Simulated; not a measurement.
# Calculations on C₂H₃NO

Part 1: Relaxation

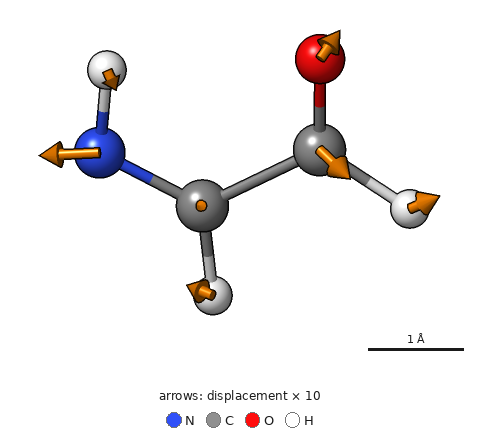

A relaxation of C2H3NO. The starting structure is drawn; orange arrows show the displacements, 10 times their true length. The two geometries are superimposed by the best rigid fit.

A ball-and-stick model, seen at a tilt.

The run was meant to prepare an end point of a later path (torsion) calculation, from a guessed geometry; whether the relaxed structure still is that end point isn't judged here.

These are results of an electronic-structure code, RKS PBE-D4/def2-SVP, not measurements.

The input:
```yaml
crystal:
  periodic: [false, false, false]
  atoms:
    - { symbol: "N", position_ang: [-0.9578, 1.0452, -0.3912] }
    - { symbol: C, position_ang: [-0.148, 0.5463, 0.3912] }
    - { symbol: C, position_ang: [0.5025, -0.7449, 0.0398] }
    - { symbol: O, position_ang: [0.3515, -1.3038, -0.9987] }
    - { symbol: H, position_ang: [-1.1022, 0.4763, -1.2534] }
    - { symbol: H, position_ang: [0.1396, 1.0166, 1.3526] }
    - { symbol: H, position_ang: [1.2756, -1.1037, 0.814] }
basis:
  gaussian: { orbitals: def2-SVP }
hamiltonian:
  xc: pbe
  dispersion: d4
relax:
  f_tol: 0.015
  max_steps: 40
output:
  orbitals: {}
```

Launched with:
```bash
dft run input.yaml --threads 1 --pin off --max-ram 2048MiB --backend cpu --events-out ev --progress --plain --runs-dir out
```

Q: What did the optimiser do to the structure, and how much energy did it gain?

A: The largest move after the best rigid fit is that of N1, 0.068 Å. By element the largest moves are N 0.068 Å, C 0.054 Å, O 0.040 Å, H 0.039 Å. Some distances before and after: N1–C2 1.232 → 1.280 Å, C3–O4 1.189 → 1.217 Å, C2–C3 1.488 → 1.515 Å, C3–H7 1.151 → 1.129 Å. Among the angles between lasting bonds that change: C2–N1–H5 113.3° → 107.0°, N1–C2–H6 123.4° → 119.9°, N1–C2–C3 119.3° → 122.7°. The energy falls by 0.204 eV in 6 geometry steps. The largest force component goes from 2.7 to 0.0042 eV/Å. The run took 7.2 s on 1 thread of Intel(R) Xeon(R) 6975P-C (Granite Rapids) (shared host), peak memory 0.17 GiB.

Part 2: Relaxation

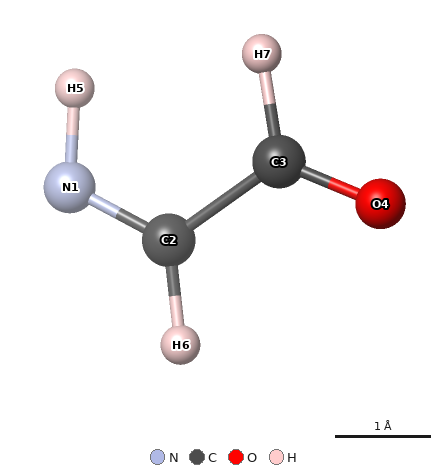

This is the input geometry for a relaxation of C2H3NO. The picture is a ball-and-stick view, seen at a tilt.

The run was meant to prepare an end point of a later path (torsion) calculation, from a guessed geometry; whether the relaxed structure still is that end point isn't judged here.

Computed with an electronic-structure code, RKS PBE-D4/def2-SVP.

Input
```yaml
crystal:
  periodic: [false, false, false]
  atoms:
    - { symbol: "N", position_ang: [-0.9578, 1.0452, -0.3912] }
    - { symbol: C, position_ang: [-0.148, 0.5463, 0.3912] }
    - { symbol: C, position_ang: [0.5025, -0.7449, 0.0398] }
    - { symbol: O, position_ang: [1.23433, -1.3389, 0.76454] }
    - { symbol: H, position_ang: [-1.1022, 0.4763, -1.2534] }
    - { symbol: H, position_ang: [0.1396, 1.0166, 1.3526] }
    - { symbol: H, position_ang: [0.13732, -1.19579, -0.95476] }
basis:
  gaussian: { orbitals: def2-SVP }
hamiltonian:
  xc: pbe
  dispersion: d4
relax:
  f_tol: 0.015
  max_steps: 40
output:
  orbitals: {}
```

Launched with:
```bash
dft run input.yaml --threads 1 --pin off --max-ram 2048MiB --backend cpu --events-out ev --progress --plain --runs-dir out
```

Q: What does the optimiser find from here?

A: The largest move after the best rigid fit is that of N1, 0.079 Å. Largest moves by element: N 0.079 Å, H 0.065 Å, O 0.061 Å, C 0.050 Å. Near-neighbour distances that change, for instance: N1–C2 1.232 → 1.281 Å, C3–O4 1.189 → 1.213 Å, C2–C3 1.488 → 1.503 Å, C3–H7 1.151 → 1.139 Å. Among the angles between lasting bonds that change: N1–C2–C3 119.3° → 124.1°, C2–N1–H5 113.3° → 109.1°, N1–C2–H6 123.4° → 120.1°. The energy falls by 17.6 kJ/mol in 7 geometry steps. The largest force component goes from 2.9 to 0.0043 eV/Å.

Final geometry:

```xyz
7

N    -0.9918    1.1148   -0.4044
C    -0.1539    0.5294    0.3679
C     0.4964   -0.7906    0.0600
O     1.2893   -1.3503    0.7879
H    -1.1370    0.5309   -1.2567
H     0.1337    0.9966    1.3340
H     0.1690   -1.2260   -0.9399
```

After the run, drawn alike:

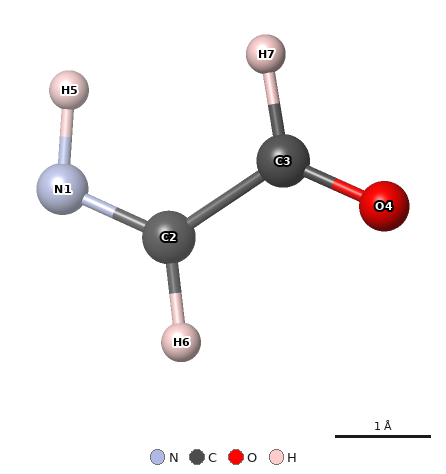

Part 3: Path

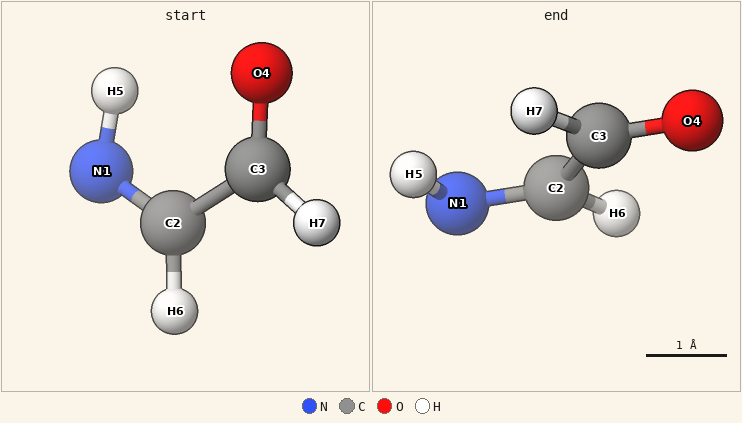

The two relaxed end points of a path for C2H3NO. The picture is a ball-and-stick view, seen from a free direction.

These are results of an electronic-structure code, RKS PBE-D4/def2-SVP, not measurements.

The input:
```yaml
crystal:
  periodic: [false, false, false]
  atoms:
    - { symbol: "N", position_ang: [-1.00171, 1.096387, -0.396277] }
    - { symbol: C, position_ang: [-0.146271, 0.54972, 0.383183] }
    - { symbol: C, position_ang: [0.556455, -0.749012, 0.04368] }
    - { symbol: O, position_ang: [0.336924, -1.341057, -0.996634] }
    - { symbol: H, position_ang: [-1.08334, 0.482366, -1.238693] }
    - { symbol: H, position_ang: [0.105807, 1.030668, 1.352992] }
    - { symbol: H, position_ang: [1.293336, -1.137072, 0.806048] }
basis:
  gaussian: { orbitals: def2-SVP }
hamiltonian:
  xc: pbe
  dispersion: d4
neb:
  order_check: false
  images: 9
  f_tol: 0.05
  max_iterations: 60
  initial_path: idpp
  final_atoms:
    - { symbol: "N", position_ang: [-0.99201772, 1.11523011, -0.36108539] }
    - { symbol: C, position_ang: [-0.13168278, 0.5311609, 0.38723824] }
    - { symbol: C, position_ang: [0.55613227, -0.75795285, 0.03318637] }
    - { symbol: O, position_ang: [1.37036277, -1.31626224, 0.73810793] }
    - { symbol: H, position_ang: [-1.12506822, 0.55494738, -1.2309603] }
    - { symbol: H, position_ang: [0.14799434, 0.97563412, 1.36626506] }
    - { symbol: H, position_ang: [0.23548035, -1.1707574, -0.9784529] }
```

Command:
```bash
dft run input.yaml --threads 1 --pin off --max-ram 2048MiB --backend cpu --events-out ev --progress --plain --runs-dir out
```

Q: What barrier does the band find between them, and by what path?

A: Forward barrier 29.9 kJ/mol, backward barrier 27.9 kJ/mol, with image 5 at the top; the reaction energy is +2.0 kJ/mol. The motion is a rotation about the C2–C3 bond by about 180°. No bond forms or breaks between the ends. Bond angles that change up to the highest image, for instance: C2–N1–H5 107.0° → 110.3°. The band converged in 7 iterations, with a climbing image at the top. At the top, the vibrational analysis gives one imaginary mode (211i cm⁻¹), as a transition state must have.

Energies of the converged images:

```json
{"image": "0", "path (Å)": "0.00", "E (kJ/mol)": "0.0"}
{"image": "1", "path (Å)": "0.37", "E (kJ/mol)": "3.2"}
{"image": "2", "path (Å)": "0.75", "E (kJ/mol)": "11.0"}
{"image": "3", "path (Å)": "1.13", "E (kJ/mol)": "20.0"}
{"image": "4", "path (Å)": "1.50", "E (kJ/mol)": "27.1"}
{"image": "5", "path (Å)": "1.88", "E (kJ/mol)": "29.9"}
{"image": "6", "path (Å)": "2.26", "E (kJ/mol)": "27.2"}
{"image": "7", "path (Å)": "2.65", "E (kJ/mol)": "20.1"}
{"image": "8", "path (Å)": "3.04", "E (kJ/mol)": "11.6"}
{"image": "9", "path (Å)": "3.42", "E (kJ/mol)": "4.7"}
{"image": "10", "path (Å)": "3.81", "E (kJ/mol)": "2.0"}
```

The geometry at the top of the path:

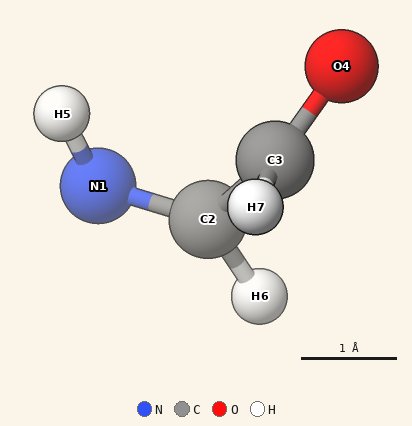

The run took 52 s on 1 thread of Intel(R) Xeon(R) 6975P-C (Granite Rapids) (shared host), peak memory 0.16 GiB.
